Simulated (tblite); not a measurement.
# C3H3F2 (charge +1): energy and gradient calculation

The run: energy and gradient calculation of C3H3F2, charge +1. Method and program: GFN2-xTB, U-SCC (tblite 0.8.0).

The geometry is that of the parent species in another charge or spin state. The geometry comes from this level: GFN2-xTB.

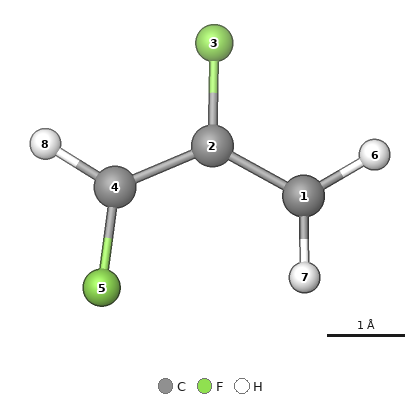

Figure 1. The input geometry (ball-and-stick view, seen at a tilt; atoms are numbered from 1 in the order of the input). Bond lengths as drawn: C–C 1.36 to 1.38 Å, C–F 1.33 to 1.35 Å and C–H 1.07 to 1.08 Å.

### Input file (job.py)
```python
import json
import numpy as np
from tblite.interface import Calculator

symbols = ["C", "C", "F", "C", "F", "H", "H", "H"]
numbers = np.array([6, 6, 9, 6, 9, 1, 1, 1])
positions = np.array([  # bohr
    [0.584303, 2.301157, -0.080597],
    [0.531164, -0.178844, 0.624743],
    [2.078642, -0.931956, 2.516019],
    [-0.938079, -2.097142, -0.362090],
    [-2.552170, -1.628283, -2.240818],
    [1.823189, 3.610794, 0.847183],
    [-0.620265, 2.954549, -1.573235],
    [-0.906766, -4.030294, 0.268795],
])

xtb = Calculator("GFN2-xTB", numbers, positions, charge=1, uhf=0)
xtb.set("verbosity", 0)
xtb.set("accuracy", 0.1)
xtb.add("spin-polarization", 1.0)
res = xtb.singlepoint()

print(f"Energy: {res.get('energy') * 2625.4996:.8f} kJ/mol")
eps = np.atleast_2d(res.get("orbital-energies")) * 27.211386
occ = np.atleast_2d(res.get("orbital-occupations"))
filled = occ.sum(axis=0) if eps.shape[0] == 1 else occ[0]
homo = np.nonzero(filled > 0.5)[0].max()
print(f"HOMO {eps[0, homo]:.4f} eV")
if homo + 1 < eps.shape[1]:
    print(f"LUMO {eps[0, homo + 1]:.4f} eV, gap {eps[0, homo + 1] - eps[0, homo]:.4f} eV")
mu = res.get("dipole") * 2.541746
print(f"Dipole moment: {np.linalg.norm(mu):.4f} D, components " + " ".join(f"{c:.4f}" for c in mu))
q = res.get("charges")
g = res.get("gradient")
print("atom     charge      dE/dx        dE/dy        dE/dz   (Eh/bohr)")
for i, s in enumerate(symbols):
    print(f"{s:<2}{i + 1:<3} {q[i]:9.4f} {g[i, 0]:12.7f} {g[i, 1]:12.7f} {g[i, 2]:12.7f}")
print(f"gradient norm {np.linalg.norm(g):.6f} Eh/bohr")
out = {k: np.asarray(res.get(k)).tolist() for k in ("energy", "gradient", "charges", "dipole", "orbital-energies", "orbital-occupations")}
out.update(symbols=symbols, positions=(positions * 0.529177210903).tolist())
json.dump(out, open("results.json", "w"))
```

Hardware: 1 thread of Intel Xeon @ 2.70GHz, 189 GiB of memory available, shared host.

Run as:
```bash
python job.py
```

### Output
```
Energy: -44160.54813244 kJ/mol
HOMO -19.3360 eV
LUMO -17.7148 eV, gap 1.6212 eV
Dipole moment: 1.2910 D, components -0.8313 0.2312 -0.9603
atom     charge      dE/dx        dE/dy        dE/dz   (Eh/bohr)
C 1      0.0230    0.0036952    0.0025070    0.0031564
C 2      0.2262   -0.0252203    0.0056185   -0.0287144
F 3     -0.1166    0.0140535   -0.0060249    0.0168906
C 4      0.2182    0.0403792   -0.0110232    0.0467465
F 5      0.0080   -0.0314860    0.0091633   -0.0366680
H 6      0.2183   -0.0055806   -0.0059070   -0.0041611
H 7      0.2009    0.0045864   -0.0046964    0.0063789
H 8      0.2220   -0.0004274    0.0103628   -0.0036289
gradient norm 0.093199 Eh/bohr
```

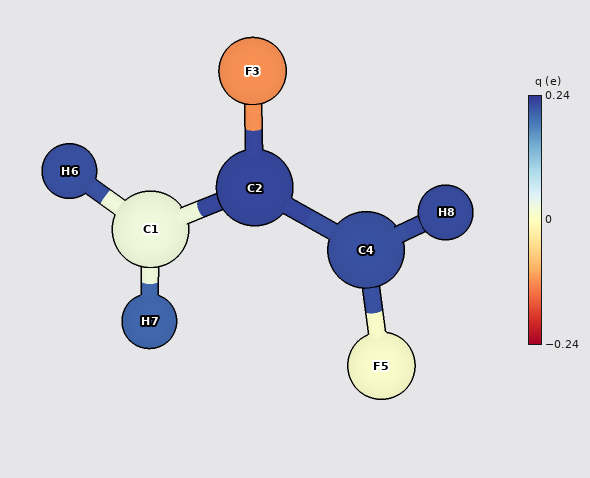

Figure 2. Mulliken charges, as the colour of each atom (ball-and-stick view, seen at an oblique angle; atoms are numbered from 1 in the order of the input). By element: C +0.02 to +0.23, F −0.12 to +0.01 and H +0.20 to +0.22 e.

### Results in brief

| quantity | value |
| --- | --- |
| outcome | converged |
| total energy | −16.819865 hartree |
| basis functions | 23 |
| largest force | 3.227 eV/Å |
| HOMO | −19.34 eV |
| LUMO | −17.71 eV |
| peak memory | 0.066 GiB |

The tblite run behind this (8 atoms in its input) took 0.16 s of wall time on one thread of Intel Xeon at 2.7 GHz. The machine was shared with other jobs, which can slow a run.
